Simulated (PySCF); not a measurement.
**CH₉NSn₂: saddle-point search**

- system: CH₉NSn₂ ((H3Sn)2NMe)
- method: PBE0-D3(BJ)/def2-SVP saddle search from the GFN2-xTB point and Hessian, gas phase (PySCF 2.14.0)

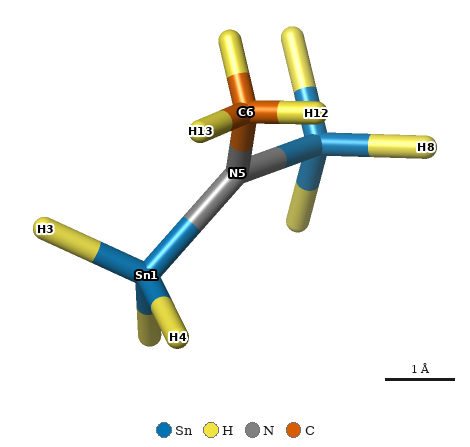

Figure 1. The input geometry (stick view, seen at a tilt; atoms are numbered from 1 in the order of the input). Sticks mark near contacts. Bond lengths as drawn: C–H 1.09 Å, C–N 1.45 Å, H–Sn 1.65 to 1.66 Å and N–Sn 2.00 Å.

## Key numbers

- outcome: converged
- total energy: −526.618749 hartree
- hardware: 1 CPU thread, shared host
- wall time: 61 s
- peak memory: 0.58 GiB

## Input
```
{"job": {"xc": "PBE0", "basis": "def2-SVP", "kind": "refine"}, "charge": 0, "multiplicity": 1}
Sn    -0.155601    -0.932462     1.726455
H      1.396705    -1.352663     2.119360
H     -1.144809    -2.254288     1.534084
H     -0.836350     0.103254     2.834133
N     -0.081795     0.022452    -0.024091
C     -1.340196     0.494004    -0.565627
Sn     1.517918     0.430832    -1.152425
H      1.585076     2.080865    -1.329149
H      1.264842    -0.277207    -2.633157
H      2.845730    -0.177757    -0.377759
H     -1.543531     0.047230    -1.542294
H     -1.339393     1.580868    -0.682492
H     -2.168596     0.234871     0.092964
```

The first line tells a small driver script what to run in PySCF; the rest is the geometry in Å.

Run as:
```bash
OMP_NUM_THREADS=1 python <driver script> task.json out
```

## The program's output
```
step      E/eV     max force
  0    -14329.80567   0.9191
  1    -14330.01758   0.3187
  2    -14330.02549   0.0832
  3    -14330.02415   0.2128
  4    -14330.02618   0.0544
  5    -14330.02606   0.0145
```

## Trajectory as extended XYZ (Å, eV, eV/Å), 6 frames, from step=0 to step=5
```
13
Properties=species:S:1:pos:R:3:forces:R:3 step=0 energy=-14329.80567
Sn   -0.1556   -0.9325    1.7265    0.0830  -0.0020  -0.0150
H     1.3967   -1.3527    2.1194    0.8140  -0.2330   0.2290
H    -1.1448   -2.2543    1.5341   -0.5130  -0.7400  -0.0480
H    -0.8363    0.1033    2.8341   -0.3460   0.5220   0.6460
N    -0.0818    0.0225   -0.0241   -0.3720   0.1350  -0.1620
C    -1.3402    0.4940   -0.5656    0.5880  -0.1720   0.1710
Sn    1.5179    0.4308   -1.1524   -0.0050  -0.0550   0.1030
H     1.5851    2.0809   -1.3291    0.0900   0.9050  -0.1230
H     1.2648   -0.2772   -2.6332   -0.0840  -0.3770  -0.8340
H     2.8457   -0.1778   -0.3778    0.7360  -0.3270   0.4100
H    -1.5435    0.0472   -1.5423   -0.2890  -0.1250  -0.4490
H    -1.3394    1.5809   -0.6825   -0.2070   0.4990  -0.1000
H    -2.1686    0.2349    0.0930   -0.4950  -0.0310   0.1720
13
Properties=species:S:1:pos:R:3:forces:R:3 step=1 energy=-14330.01758
Sn   -0.1548   -0.9399    1.7368   -0.0330  -0.0260   0.0540
H     1.4576   -1.3568    2.1100    0.0670  -0.0080  -0.0020
H    -1.1524   -2.3320    1.5954   -0.0090  -0.0340  -0.0120
H    -0.8360    0.0914    2.9305   -0.0010   0.0300   0.0230
N    -0.1282    0.0391   -0.0438    0.2750  -0.1040   0.1230
C    -1.3806    0.5102   -0.5848    0.0370  -0.0100   0.0000
Sn    1.5296    0.4312   -1.1545    0.0500   0.0250  -0.0620
H     1.6645    2.1300   -1.3555   -0.0030   0.0650  -0.0010
H     1.3389   -0.2930   -2.6985   -0.0160  -0.0300  -0.0530
H     2.8839   -0.2041   -0.3379    0.0510  -0.0490   0.0770
H    -1.6088    0.0589   -1.5672   -0.1260  -0.0120  -0.1000
H    -1.3956    1.6075   -0.7134   -0.1060   0.1170  -0.0290
H    -2.2180    0.2573    0.0829   -0.1880   0.0360  -0.0170
13
Properties=species:S:1:pos:R:3:forces:R:3 step=2 energy=-14330.02549
Sn   -0.1507   -0.9497    1.7327    0.0210  -0.0100  -0.0020
H     1.4756   -1.3256    2.1038    0.0260  -0.0010  -0.0030
H    -1.1004   -2.3757    1.5797   -0.0070  -0.0060  -0.0190
H    -0.8558    0.0561    2.9329   -0.0180   0.0240   0.0230
N    -0.1282    0.0637   -0.0333   -0.0710   0.0110  -0.0420
C    -1.3908    0.5302   -0.5812    0.0230  -0.0130   0.0000
Sn    1.5355    0.4246   -1.1566    0.0090  -0.0010   0.0220
H     1.6845    2.1223   -1.3801   -0.0020   0.0150   0.0000
H     1.3535   -0.3246   -2.6935   -0.0100  -0.0120  -0.0070
H     2.8710   -0.2168   -0.3015   -0.0020  -0.0060   0.0090
H    -1.6422    0.0623   -1.5552    0.0060   0.0060   0.0210
H    -1.4115    1.6280   -0.7364    0.0040  -0.0160   0.0020
H    -2.2405    0.3053    0.0887    0.0200   0.0090  -0.0040
13
Properties=species:S:1:pos:R:3:forces:R:3 step=3 energy=-14330.02415
Sn   -0.1445   -0.9545    1.7226    0.0070   0.0300   0.0090
H     1.4888   -1.3481    2.0479    0.0010   0.0030   0.0030
H    -1.1103   -2.3679    1.5794   -0.0230  -0.0310  -0.0180
H    -0.8125    0.0462    2.9536    0.0040   0.0020  -0.0240
N    -0.1441    0.0675   -0.0410   -0.0130   0.0290   0.0030
C    -1.4068    0.5259   -0.5923   -0.1250   0.0030  -0.0440
Sn    1.5356    0.4367   -1.1388    0.0030  -0.0230  -0.0140
H     1.6933    2.1337   -1.3519   -0.0110   0.0300   0.0010
H     1.3918   -0.3072   -2.6832   -0.0180  -0.0070  -0.0010
H     2.8515   -0.2135   -0.2614    0.0090  -0.0010   0.0120
H    -1.6997   -0.0134   -1.5241    0.0360   0.1140   0.1760
H    -1.3994    1.6136   -0.8344   -0.0070  -0.1960   0.0410
H    -2.2437    0.3810    0.1236    0.1380   0.0460  -0.1460
13
Properties=species:S:1:pos:R:3:forces:R:3 step=4 energy=-14330.02618
Sn   -0.1463   -0.9511    1.7275    0.0110   0.0060   0.0010
H     1.4843   -1.3431    2.0688    0.0000  -0.0010   0.0030
H    -1.1141   -2.3644    1.5733   -0.0070  -0.0100  -0.0040
H    -0.8239    0.0573    2.9449   -0.0040   0.0010   0.0000
N    -0.1361    0.0640   -0.0380   -0.0210   0.0060  -0.0050
C    -1.3979    0.5283   -0.5857    0.0510  -0.0100   0.0160
Sn    1.5356    0.4292   -1.1475    0.0070  -0.0080   0.0040
H     1.6786    2.1273   -1.3782   -0.0010   0.0020   0.0000
H     1.3725   -0.3334   -2.6814   -0.0010   0.0010   0.0030
H     2.8607   -0.2050   -0.2694   -0.0050   0.0050  -0.0060
H    -1.6592    0.0455   -1.5476   -0.0080  -0.0240  -0.0340
H    -1.4115    1.6215   -0.7607    0.0030   0.0390  -0.0070
H    -2.2427    0.3239    0.0938   -0.0260  -0.0070   0.0310
13
Properties=species:S:1:pos:R:3:forces:R:3 step=5 energy=-14330.02606
Sn   -0.1462   -0.9474    1.7297    0.0030  -0.0110   0.0010
H     1.4821   -1.3503    2.0663    0.0090  -0.0030   0.0020
H    -1.1272   -2.3540    1.5895   -0.0010   0.0000  -0.0060
H    -0.8083    0.0722    2.9454   -0.0090   0.0090   0.0070
N    -0.1373    0.0552   -0.0427   -0.0090   0.0070  -0.0090
C    -1.3986    0.5190   -0.5907    0.0030   0.0000  -0.0010
Sn    1.5361    0.4323   -1.1459    0.0000   0.0050   0.0070
H     1.6865    2.1327   -1.3527   -0.0040   0.0060  -0.0010
H     1.3707   -0.3066   -2.6895   -0.0050  -0.0080  -0.0100
H     2.8603   -0.2152   -0.2786    0.0060  -0.0050   0.0050
H    -1.6615    0.0323   -1.5518    0.0030  -0.0040   0.0010
H    -1.4125    1.6127   -0.7698    0.0040   0.0020  -0.0010
H    -2.2439    0.3171    0.0910    0.0010   0.0010   0.0050
```

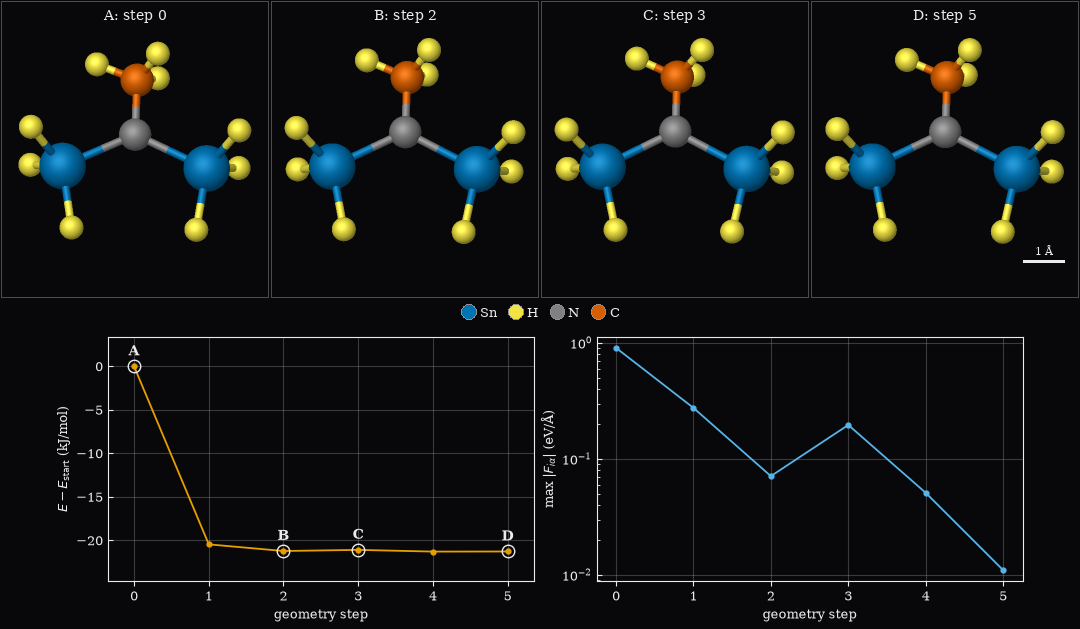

Figure 2. Frames of the saddle-point search (ball-and-stick view, seen at a tilt) above the curves, on which the letters mark them (steps are counted from 0).

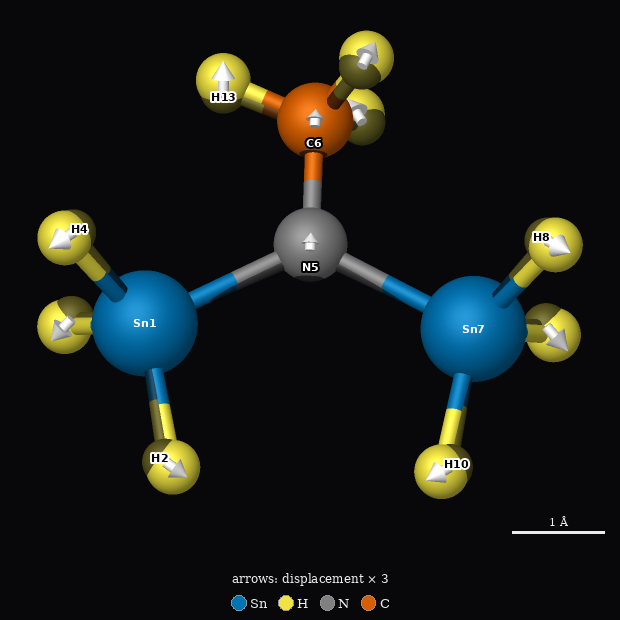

Figure 3. Start (faint) and end (solid) with the displacements as white arrows, magnified 3 times (ball-and-stick view, seen at a tilt). The two geometries are laid on each other by the best rigid fit. The largest moves after the best rigid fit, 0.12 Å, are those of H4, H9 and H11. Largest moves by element: H 0.12 Å, C 0.07 Å, N 0.07 Å, Sn 0.02 Å. Among the contacts that change: Sn1–H3 1.662 → 1.721 Å, Sn7–H10 1.653 → 1.710 Å, Sn1–H2 1.655 → 1.711 Å, N5–Sn7 2.000 → 2.039 Å. Among the angles that change: Sn1–N5–Sn7 128.5° → 124.4°, C6–N5–Sn7 114.7° → 116.7°. The energy falls by 21.3 kJ/mol in 5 geometry steps. Largest force component: 0.91 eV/Å at the start, 0.011 eV/Å at the end. (Atoms are counted from 1 in the order of the input.)

Hardware used: one thread of Arm Neoverse V2. The machine was shared with other jobs.
